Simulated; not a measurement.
# Random rock-salt alloy of NbC and TiC (64 atoms) in motion, part 2 of 2

Wanted: a short trajectory of random rock-salt alloy of NbC and TiC (64 atoms) with its pair distributions.

Kohn-Sham DFT, PBE, PAW (set soft_2), plane waves.

The cell: 20 Nb, 32 C and 12 Ti. The host structure and its lattice constant were typed by rule, without a check against the phase diagram.

So far. Step 2 (Dynamics started at 900 K): Over the second half of 57 fs the temperature averages 586 K with swings of 101 K r.m.s. From first frame to last Nb has the largest mean square displacement, 0.015 Å² at the end; the farthest move is 0.21 Å. The mean temperature of 586 K lies well off the 900 K of the input, so the thermostat hasn't yet brought the run to equilibrium. The run spans 0.06 ps, too short for its means to be equilibrium values.

## (3) Local order late in the run

The g(r) is a mean over the second half; what follows it is taken at the last frame.

Density 6.79 g/cm³, 10.77 Å³ an atom.

Mean of 16 frames. g(r), total and by pair (bins of 0.2 Å):

| r (Å) | total | C-C | C-Nb | C-Ti | Nb-Nb | Nb-Ti | Ti-Ti |
| --- | --- | --- | --- | --- | --- | --- | --- |
| 1.90 | 0.05 | 0.00 | 0.06 | 0.20 | 0.00 | 0.00 | 0.00 |
| 2.10 | 2.62 | 0.00 | 4.73 | 6.08 | 0.00 | 0.00 | 0.00 |
| 2.30 | 2.46 | 0.00 | 5.42 | 4.12 | 0.00 | 0.00 | 0.00 |
| 2.50 | 0.14 | 0.00 | 0.26 | 0.30 | 0.00 | 0.00 | 0.00 |
| 2.70 | 0.00 | 0.00 | 0.00 | 0.00 | 0.00 | 0.00 | 0.00 |
| 2.90 | 0.49 | 1.12 | 0.00 | 0.00 | 0.28 | 1.34 | 0.65 |
| 3.10 | 3.79 | 7.36 | 0.00 | 0.00 | 7.64 | 8.12 | 7.15 |
| 3.30 | 1.00 | 2.06 | 0.00 | 0.00 | 2.33 | 1.45 | 2.37 |
| 3.50 | 0.05 | 0.01 | 0.07 | 0.10 | 0.00 | 0.00 | 0.00 |
| 3.70 | 0.90 | 0.00 | 1.84 | 1.75 | 0.00 | 0.00 | 0.00 |
| 3.90 | 1.32 | 0.00 | 2.65 | 2.60 | 0.00 | 0.00 | 0.00 |
| 4.10 | 0.08 | 0.02 | 0.12 | 0.22 | 0.00 | 0.00 | 0.00 |
| 4.30 | 0.58 | 1.12 | 0.00 | 0.00 | 1.17 | 1.20 | 1.29 |
| 4.50 | 0.71 | 1.45 | 0.01 | 0.00 | 1.47 | 1.37 | 1.25 |
| 4.70 | 0.37 | 0.05 | 0.62 | 0.79 | 0.04 | 0.01 | 0.20 |
| 4.90 | 2.79 | 0.00 | 5.69 | 5.42 | 0.00 | 0.00 | 0.00 |
| 5.10 | 1.11 | 0.07 | 2.08 | 2.23 | 0.13 | 0.05 | 0.24 |
| 5.30 | 1.61 | 3.21 | 0.04 | 0.01 | 3.06 | 3.35 | 2.94 |
| 5.50 | 1.82 | 3.62 | 0.00 | 0.00 | 3.73 | 3.66 | 3.46 |
| 5.70 | 0.06 | 0.14 | 0.00 | 0.00 | 0.03 | 0.13 | 0.14 |
| 5.90 | 0.00 | 0.00 | 0.00 | 0.00 | 0.02 | 0.00 | 0.00 |
| 6.10 | 0.39 | 0.80 | 0.00 | 0.00 | 0.68 | 0.93 | 0.56 |
| 6.30 | 0.92 | 1.77 | 0.04 | 0.12 | 1.56 | 2.03 | 1.36 |
| 6.50 | 1.18 | 0.06 | 2.34 | 2.16 | 0.13 | 0.08 | 0.03 |
| 6.70 | 1.69 | 0.08 | 3.29 | 3.29 | 0.02 | 0.10 | 0.22 |
| 6.90 | 1.29 | 2.38 | 0.19 | 0.29 | 2.58 | 2.19 | 1.97 |
| 7.10 | 1.10 | 1.72 | 0.41 | 0.47 | 1.58 | 1.97 | 1.82 |
| 7.30 | 1.29 | 0.04 | 2.58 | 2.47 | 0.01 | 0.05 | 0.05 |

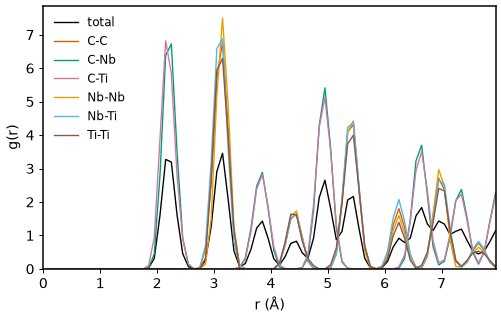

Pair distribution functions, lightly smoothed.

Bonds by pair of elements; cutoffs follow the first minimum of g(r), held within bounds set by covalent radii, and pairs that aren't listed don't count as bonded:

| pair A-B | cutoff (Å) | bonds | mean length (Å) | spread (Å) | shortest (Å) | B about A | A about B |
| --- | --- | --- | --- | --- | --- | --- | --- |
| C-Nb | 2.81 | 120 | 2.22 | 0.073 | 2.01 | 3.75 | 6 |
| C-Ti | 2.77 | 72 | 2.20 | 0.084 | 2.03 | 2.25 | 6 |

How many atoms have how many bonded neighbours:

| element | mean | 6 |
| --- | --- | --- |
| C | 6 | 32 |
| Nb | 6 | 20 |
| Ti | 6 | 12 |

Bond angles (no mean is given where the spread exceeds 20°):

| angle | count | mean (°) | spread (°) |
| --- | --- | --- | --- |
| C-Nb-C | 300 | - | - |
| Nb-C-Ti | 228 | - | - |
| Nb-C-Nb | 186 | - | - |
| C-Ti-C | 180 | - | - |
| Ti-C-Ti | 66 | - | - |

For some of the pairs, g(r) has its first main peak near 3.12 Å (C-C), 2.21 Å (C-Nb), 2.18 Å (C-Ti), 3.14 Å (Nb-Nb), 3.11 Å (Nb-Ti) and 3.12 Å (Ti-Ti). Counting bonds as in the table, all C atoms have 6, all Nb atoms have 6 and all Ti atoms have 6 bonded neighbours.

## (4) Single point at the last frame

The last frame is solved again with fuller output, to read the electronic structure of a thermally displaced geometry.

Input file input.yaml:

```yaml
crystal:
  lattice:
    - [8.8336, 0.0, 0.0]
    - [0.0, 8.8336, 0.0]
    - [0.0, 0.0, 8.8336]
  atoms:
    - { symbol: Nb, position: [0.99266, 0.99149, 0.0038] }
    - { symbol: C, position: [0.24709, 0.00123, 0.00636] }
    - { symbol: Nb, position: [0.99871, 0.2448, 0.25058] }
    - { symbol: C, position: [0.2537, 0.2582, 0.24692] }
    [... 54 atom lines left out ...]
    - { symbol: Ti, position: [0.50866, 0.74627, 0.73989] }
    - { symbol: C, position: [0.75614, 0.74232, 0.76021] }
    - { symbol: Ti, position: [0.75769, 0.49549, 0.73585] }
    - { symbol: C, position: [0.50269, 0.5063, 0.74186] }
    - { symbol: Nb, position: [0.74591, 0.73812, 0.50891] }
    - { symbol: C, position: [0.49758, 0.74099, 0.49572] }
kpoints:
  mp_grid: { grid: [2, 2, 2] }
hamiltonian:
  xc: pbe
scf:
  occupations: { method: gaussian, width: 0.05 }
output:
  forces: true
  stress: true
  populations: intrinsic
  dos:
    method: { smearing: { sigma: 0.08 } }
    de: 0.1
    projected: { site_lists: { C: [C], Nb: [Nb], Ti: [Ti] } }
  eigenvalues: true
  write_density: true
  write_potential: true
  volumetric_format: npy
  elf: true
```

The run is started by

```bash
dft run input.yaml --threads 8 --pin off --max-ram 15872MiB --backend cpu --events-out ev --progress --plain --runs-dir out
```

Numbers of over 12 decimals in the logs are rounded to 6 here.

What it wrote:

```text
[...]
Crystal: 64 atoms, lattice volume = 689.308 Å³
Basis set: ecut = 420 eV, 13397 PW (Γ), exchange–correlation on 120×120×120 points (8 copies of the dense FFT grid, shifted against one another)
Bands: 330, of which v1, the nominal top of the filled ones, is band 266 counted from 1 (265 counted from 0)
Symmetry: 1 space group operations
[...]
k-points: 8
[...]
SCF iter   1: F=—  HF=-129109.140927 eV  |F-HF|=—  |Δ(HF+E_count)|=         —  Δρ=6.24e-3  dr2=6.98e-1  ethr=1.77e-3  ⟨swp⟩=4.0  Hψ=9483  notcnv=0  defer=79
[...]
SCF iter   8: F=-129109.062715 eV  HF=-129109.062715 eV  |F-HF|=1.03e-8  |Δ(HF+E_count)|=   1.21e-8  Δρ=1.01e-6  dr2=1.44e-8  ethr=1.88e-11  ⟨swp⟩=13.6  Hψ=16046  notcnv=0
SCF 1 converged in 8 iterations: F = -129109.062715 eV  dr2 = 1.44e-8
[...]
SCF converged after 8 iterations
Free energy (F): -129109.062715 eV
[...]
Internal energy: -129109.007910 eV  (E = F + TS)
E sigma→0 (E₀):  -129109.035312 eV
Entropy (-TS):   -0.054806 eV (-0.856 meV/atom)
Fermi energy:    17.474067 eV
[...]
--- Forces (eV/Å), atoms counted from 1 ---
  atom   1  Nb     0.17191628     0.42054556    -1.16577661
  atom   2  C     -0.01190391     0.17287939    -1.17326214
  atom   3  Nb    -0.14212374     1.37051436     0.68348753
  atom   4  C      0.10241293    -0.70783267     0.10899205
  atom   5  Nb     0.06880617     0.00613415     0.72154676
  atom   6  C      0.38332012    -1.12135467     0.49306487
  atom   7  Nb    -0.45216606    -0.14698915     0.55068556
  atom   8  C      1.07389167    -0.89936110    -1.32797357
  atom   9  Nb     0.04642675    -0.04090799    -1.05185039
  atom  10  C      1.24724959    -0.51840012    -0.31930147
  atom  11  Nb    -0.98985476    -0.00395907     0.40807772
  atom  12  C      0.23458128    -0.74850296    -1.09586392
  atom  13  Ti    -0.00668644     0.39627030     0.19861981
  atom  14  C      0.21966853     0.14128820     1.39182846
[...]
atom  63  Nb     0.55211266     1.58807770    -1.15861725
  atom  64  C      0.23585260     1.13501624     0.13668760
  max |Σ_I F_I| component: 1.53e-5 eV/Å
--- Stress (GPa, compression-positive) ---
        6.162037       0.049028       0.527531
        0.049028       5.388079       0.249696
        0.527531       0.249696       6.593151
  P = ⅓ Tr σ = 6.0478 GPa (60.478 kbar)
--- Band table (eV; the first three rows and the last of 8) ---
[...]
--- intrinsic populations: 64 sites ---
  site symbol       q [e]
     0     Nb     12.3481
     1      C      4.7157
     2     Nb     12.3480
[...]
63      C      4.7323
  spilling = 0.000000 (of n_electrons = 532.000000)
```

The job ended after 56 s (8 threads of Arm Neoverse V1, shared host; peak memory 7.8 GiB; 7.2 min of CPU time).

The run gave:

- free energy: -129109.0627 eV
- free energy per atom: -2017.3291 eV/atom
- SCF cycles: 8
- pressure: 6.048 GPa
- r.m.s. force component: 0.7911 eV/Å
- longest force: 3.124 eV/Å
- Fermi energy: 17.47 eV
- levels partly filled by over 2 per cent: 25

Length of the force by element:

| element | coordination | atoms | mean length of the force (eV/Å) | spread | least | most |
| --- | --- | --- | --- | --- | --- | --- |
| C | all | 32 | 1.33 | 0.481 | 0.556 | 2.47 |
| Nb | all | 20 | 1.24 | 0.635 | 0.297 | 3.12 |
| Ti | all | 12 | 1.12 | 0.400 | 0.443 | 1.69 |

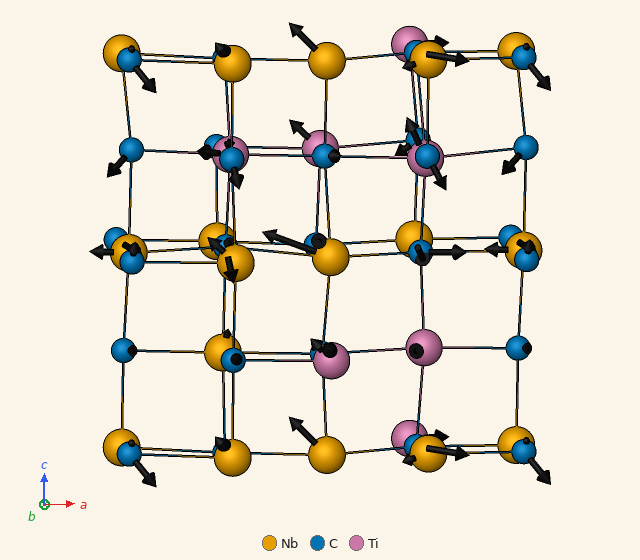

Forces as arrows; the longest in the cell is 3.12 eV/Å. Drawn is a slice 4 Å thick, seen along the normal of the ac plane.

Intrinsic-atomic-orbital charges by element:

| element | coordination | atoms | mean charge (e) | spread | least | most |
| --- | --- | --- | --- | --- | --- | --- |
| C | all | 32 | -0.715 | 0.0285 | -0.770 | -0.663 |
| Nb | all | 20 | 0.643 | 0.0203 | 0.609 | 0.681 |
| Ti | all | 12 | 0.833 | 0.0139 | 0.799 | 0.852 |

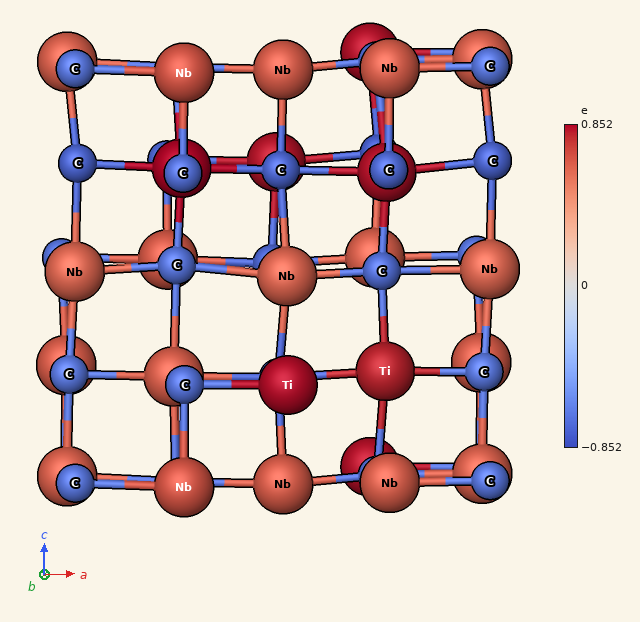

Atoms coloured by intrinsic-atomic-orbital charge. Drawn is a slice 4 Å thick, seen along the normal of the ac plane.

Charge against the make-up of the first shell:

| Nb neighbours of C | atoms | mean charge (e) |
| --- | --- | --- |
| 2 | 5 | -0.754 |
| 3 | 9 | -0.728 |
| 4 | 9 | -0.712 |
| 5 | 7 | -0.684 |
| 6 | 2 | -0.674 |

States in the cell by windows of 1 eV, zero at the Fermi level; the larger projections on atomic orbitals stand beside the total:

| from (eV) | to (eV) | total | C p | Nb d | Ti d | C s |
| --- | --- | --- | --- | --- | --- | --- |
| -18 | -14 | 0.0 | 0.0 | 0.0 | 0.0 | 0.0 |
| -14 | -13 | 0.3 | 0.0 | 0.0 | 0.0 | 0.1 |
| -13 | -12 | 4.6 | 0.1 | 0.1 | 0.0 | 1.8 |
| -12 | -11 | 22.8 | 0.4 | 4.9 | 0.8 | 11.8 |
| -11 | -10 | 34.0 | 0.5 | 5.9 | 2.4 | 21.7 |
| -10 | -9 | 2.4 | 0.0 | 0.1 | 0.1 | 2.0 |
| -9 | -8 | 0.0 | 0.0 | 0.0 | 0.0 | 0.0 |
| -8 | -7 | 1.0 | 0.4 | 0.3 | 0.1 | 0.0 |
| -7 | -6 | 10.9 | 4.8 | 3.7 | 0.7 | 0.3 |
| -6 | -5 | 29.6 | 14.3 | 9.5 | 2.0 | 0.7 |
| -5 | -4 | 53.0 | 26.8 | 18.4 | 4.3 | 0.9 |
| -4 | -3 | 61.9 | 29.7 | 19.0 | 10.5 | 0.8 |
| -3 | -2 | 28.2 | 13.8 | 6.2 | 7.2 | 0.4 |
| -2 | -1 | 10.5 | 5.7 | 3.0 | 1.6 | 0.0 |
| -1 | 0 | 18.2 | 5.9 | 7.7 | 4.0 | 0.1 |
| 0 | 1 | 24.7 | 5.4 | 10.5 | 7.7 | 0.4 |
| 1 | 2 | 47.6 | 7.4 | 19.2 | 19.3 | 0.7 |

The curve was stored every 0.10 eV, coarse against its broadening of 0.08 eV, so these counts are rough.

The stored curve holds about 277 of the 532 electrons; the rest, give or take the few that broadening carries across the Fermi level, lie in deeper levels below its range.

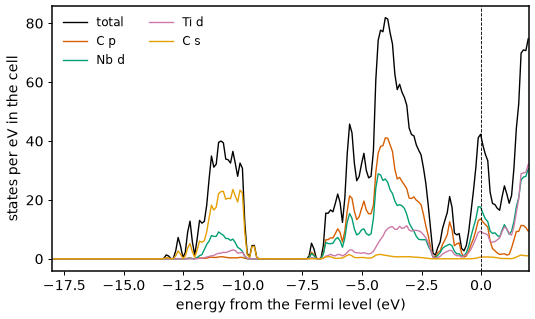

Total and projected density of states, with the broadening of the input.

The levels nearest the highest filled one (over half full), pooled over k-points and spins:

| level less the highest filled one (eV) | occupation |
| --- | --- |
| -0.0145 | 1.41 |
| -0.0144 | 1.41 |
| -0.0058 | 1.23 |
| -0.002 | 1.15 |
| -9.0e-4 | 1.12 |
| 0 | 1.10 |
| 0.0089 | 0.902 |
| 0.0281 | 0.506 |
| 0.0402 | 0.313 |
| 0.046 | 0.241 |
| 0.0461 | 0.239 |
| 0.0493 | 0.205 |

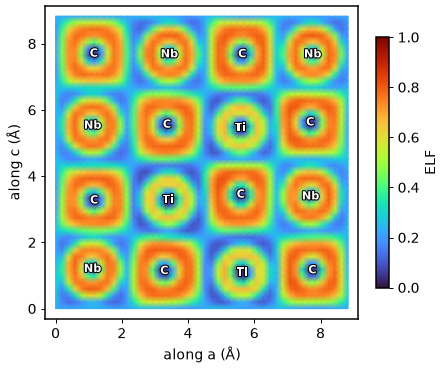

ELF in the ac plane at fractional y = 0.001, with atoms of Nb and C and Ti within 0.2 Å of it. It is the smooth field of the valence electrons, not physical close to the nuclei. The map starts off the cell's origin, so that atoms lie inside it.

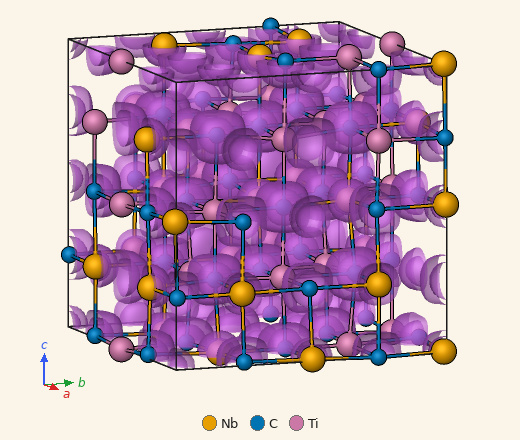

Surface of ELF = 0.74. Bonds to atoms that aren't drawn are left out.

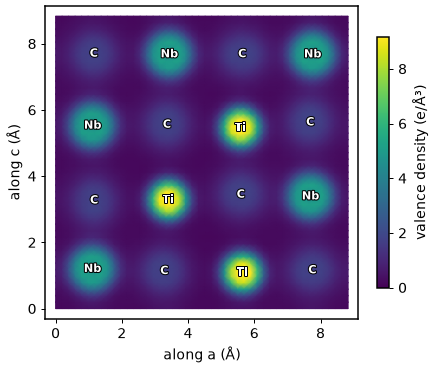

Valence density in the ac plane at fractional y = 0.001, with atoms of Nb and C and Ti within 0.2 Å of it. It is the smooth field of the valence electrons, not physical close to the nuclei. The map starts off the cell's origin, so that atoms lie inside it.

Mean intrinsic-atomic-orbital charges: C -0.71, Nb +0.64, Ti +0.83 e. The charge on C changes by +0.021 e for each Nb neighbour that takes the place of another kind, on average.

Local excerpt of 10 atoms (numbers count through the whole input) about Nb57, which bears the longest force; x, y, z are measured from there.

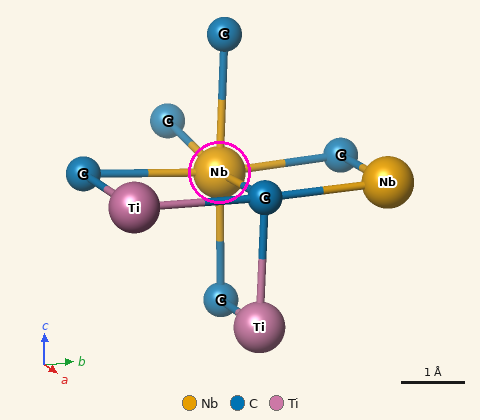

The atoms of the table, within 3.0 Å (arrows a, b, c point along x, y, z); some may hide others; the central atom is ringed.

| atom | x | y | z | distance (Å) | bonds | intrinsic-atomic-orbital charge (e) | Fx | Fy | Fz (eV/Å) |
| --- | --- | --- | --- | --- | --- | --- | --- | --- | --- |
| Nb57 | 0.00 | 0.00 | 0.00 | 0.00 | 6 | 0.61 | -2.93 | 0.02 | 1.09 |
| C58 | 2.01 | 0.02 | 0.10 | 2.02 | 6 | -0.69 | 1.94 | -1.18 | 0.09 |
| C64 | -0.18 | 2.15 | 0.08 | 2.16 | 6 | -0.73 | 0.24 | 1.14 | 0.14 |
| C54 | -0.18 | 0.15 | -2.18 | 2.19 | 6 | -0.75 | 0.37 | -1.32 | 0.33 |
| C62 | -0.13 | 0.08 | 2.26 | 2.26 | 6 | -0.73 | 0.49 | -0.81 | 0.06 |
| C48 | -0.14 | -2.29 | 0.10 | 2.30 | 6 | -0.73 | 0.58 | 0.22 | -0.70 |
| C26 | -2.35 | 0.00 | 0.25 | 2.36 | 6 | -0.68 | 0.32 | 0.03 | -1.49 |
| Ti53 | 2.09 | -0.05 | -2.04 | 2.92 | 6 | 0.80 | -0.31 | 1.14 | -0.27 |
| Nb63 | 2.02 | 2.13 | 0.20 | 2.94 | 6 | 0.63 | 0.55 | 1.59 | -1.16 |
| Ti47 | 1.99 | -2.22 | 0.09 | 2.99 | 6 | 0.82 | 0.36 | 0.33 | 0.79 |

The column of bonds counts only the pairs C-Nb within 2.81 Å, C-Ti within 2.77 Å; other neighbours, such as metal atoms beside each other in a compound, aren't counted, and periodic images can show an atom twice.

## (5) What came out

| Item | Value |
| --- | --- |
| mean temperature, second half | 585.5 K |
| temperature swing, second half | 101.2 K |
| free energy per atom | -2017.3291 eV/atom |
| density | 6.786 g/cm³ |
| pressure | 6.048 GPa |
| r.m.s. force component | 0.7911 eV/Å |
| wall time of the 2 DFT runs | 3.2 min |

What this shows: Over the second half of 57 fs the temperature averages 586 K with swings of 101 K r.m.s. The mean temperature of 586 K lies well off the 900 K of the input, so the thermostat hasn't yet brought the run to equilibrium. The run spans 0.06 ps, too short for its means to be equilibrium values. Counting bonds as in the table, all C atoms have 6, all Nb atoms have 6 and all Ti atoms have 6 bonded neighbours. 25 levels are partly filled, by over 2 % (on the run's k-points): no clear gap opens at this level.

What to keep in mind: The dynamics ran on a 1×1×1 mesh and the single point on 2×2×2, so their forces and energies differ by that too. The pressure of 6.0 GPa is that of one thermal frame at a volume set beforehand, without the kinetic term.

[Logs are printed without paths, hosts, clocks, repeated set-up lines and the standing remarks that a program may print on its own settings, such as how far it seeks lower states.]

[Hosts, paths, dates, database ids (printed as entryN), source tags and the programs' standing remarks are cut or masked in the printed files.]
